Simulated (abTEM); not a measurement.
# Diffracted beams against thickness: CaPb₃ along [110]

CaPb₃, cubic, space group Pm3̄m (No. 221), a = 4.980 Å. A parallel beam of 300 keV electrons enters along [110]; the intensities behind ever thicker crystals come from a multislice simulation (abTEM), averaged over 3 snapshots of vibrating atoms. Each diffracted beam stands for itself alone; its equivalents by symmetry are as strong.

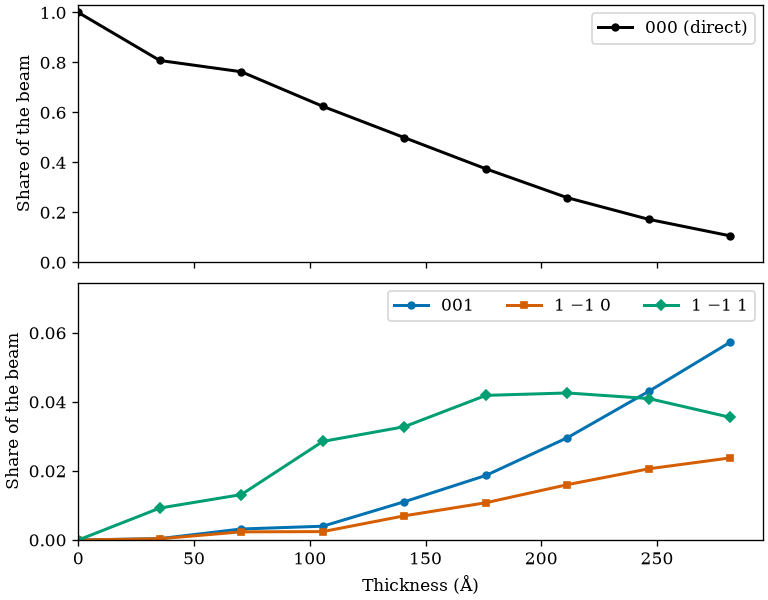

The direct beam weakens to 11 % at 282 Å without turning back within this range. The strongest diffracted beam, 001, reaches 5.7 % at 282 Å. The run says nothing on whether this crystal structure is the stable one.

Run time: 1.8 min on 1 thread of Arm Neoverse N1, shared host (abTEM, diffraction pattern, CaPb3).
